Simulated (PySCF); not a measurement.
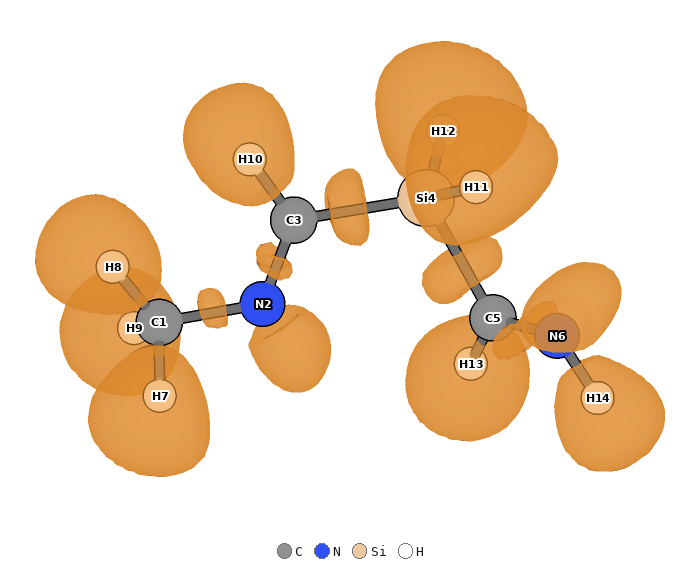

Figure. C3H8N2Si. Isosurface of the ELF at 0.85 (orange), seen at a tilt. Core shells and regions of very low density are left out.

Geometry: GFN2-xTB, normal-mode sample at 300 K.

Method: PBE0/pcSseg-1, SCF density, gas phase, non-relativistic (PySCF 2.14.0).

Input file:

```
{"job": {"kind": "nmr", "xc": "PBE0", "basis": "pcSseg-1"}, "charge": 0, "multiplicity": 1}
C     -2.546303     0.180527     0.661385
N     -1.157325    -0.026764     0.218458
C     -0.441331     0.981147    -0.074181
Si     1.346989     0.705800    -0.594860
C      1.793498    -1.179369    -0.453558
N      2.805965    -1.429002     0.236008
H     -2.622544    -0.612858     1.490223
H     -2.865951     1.218606     0.956757
H     -3.179016    -0.096384    -0.230309
H     -0.751730     2.031229     0.050382
H      2.410269     1.049007     0.523104
H      1.479287     1.186853    -1.966028
H      1.117312    -1.943969    -1.035031
H      3.112893    -2.432286     0.290415
```

Command:

```sh
OMP_NUM_THREADS=1 python probes_run.py task.json out
```

### Where are the electrons localised?

The surface consists of three regions between bonded C–N atoms (shared pairs), two regions between bonded C–Si atoms (shared pairs), eight regions around hydrogen nuclei and two lobes on N, pointing away from the bonds (lone pairs). Along the contacts the grid gives the following. C–N (1.25 Å): the ELF peaks at about 0.90 between the atoms; a short, multiple covalent bond. C–Si (1.88 Å): the ELF peaks at about 1 between the atoms; a covalent bond.

The PBE0/pcSseg-1 NMR shielding run behind this (14 atoms in its input) took 28 s of wall time on one thread of Arm Neoverse V1, with a peak memory of 0.7 GiB. The host was shared, so the time is rough.
